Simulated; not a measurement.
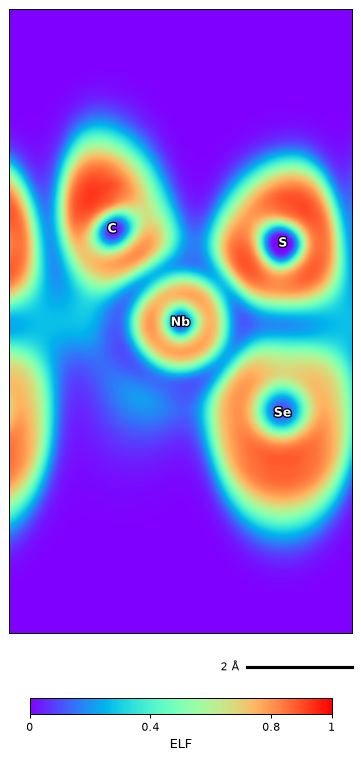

Figure 1: NbCSeS (slab). ELF on the (110) plane of the calculation cell, a cut from vacuum to vacuum.

Not relaxed (largest force 1.6 eV/Å); the program warned that a starting moment wasn't kept; spin-polarised, but the moments vanished.

Method: DFT PBE+D3(BJ), scalar-relativistic, plane waves, PAW.

Read the bonding off the picture.

- The section cuts through Nb, S, Se and C sites.
- Nb–S (2.46 Å): the ELF peaks at about 0.90 in the valence shell of S, 0.8 Å from its nucleus, and is about 0.40 at the midpoint.
- Nb–Se (2.61 Å): the ELF is about 0.45 at the midpoint.
- The features right at Nb lie inside the PAW spheres, where the map follows smoothed inner orbitals and isn't to be read closely.

Cost: the PBE+D3(BJ) single point behind this (4 atoms in its input) took 32 s of wall time on one thread of Intel Xeon Platinum 8488C (Sapphire Rapids), with a peak memory of 0.59 GiB. The host was shared with other jobs. The program was a development build.
